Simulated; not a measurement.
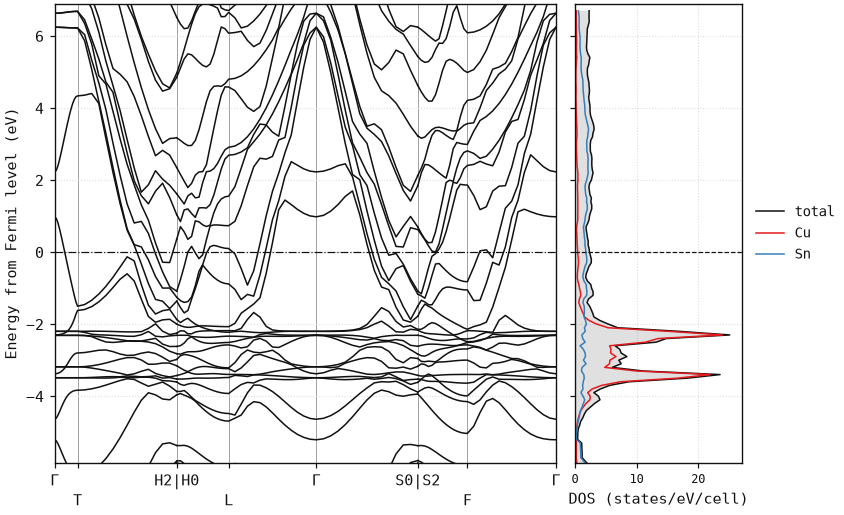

Band structure and density of states. Energies are counted from the Fermi level. The partial curves are projected on Löwdin-orthogonalised atomic shells.

The material is Cu₂Sn₃, space group R-3m, 5 atoms in the cell; a = 11.28 Å, b = 11.28 Å, c = 11.28 Å, α = 17.15°, β = 17.15°, γ = 17.15°.

Level of theory: DFT PBE, scalar-relativistic, plane waves, PAW, no spin polarisation, 12×12×12 k mesh, 420 eV cutoff, Gaussian smearing of 0.1 eV.

Metal, semiconductor or insulator?

A metal: 5 bands cross the Fermi level along this path.

Which levels at L lie nearest to the Fermi level?

At L the nearest levels lie 0.88 eV below and 0.10 eV above the Fermi level.

What carries the states at the Fermi level?

By projected weight, the states within 0.3 eV of the Fermi level are Sn (80 %) and Cu (20 %).

What is the density of states at the Fermi level?

The density of states at the Fermi level is about 2.4 per eV and cell (mean within 0.25 eV), or 0.48 per atom.

On which lines of the path do bands cross the Fermi level?

Bands cross the Fermi level on every line of the path.

The structure is an invented one, so it need not be a known or stable phase.

Run time: the PBE single point behind this (5 atoms in its input) took 6.3 min of wall time on one thread of Intel Xeon at 2.5 GHz (Skylake/Cascade Lake), with a peak memory of 1.4 GiB. Launch command: `dft run input.yaml --threads 1 --pin off --max-ram 2560MiB --backend cpu --events-out ev --progress --plain --runs-dir out`. The host was shared with other jobs. The program was a development build.
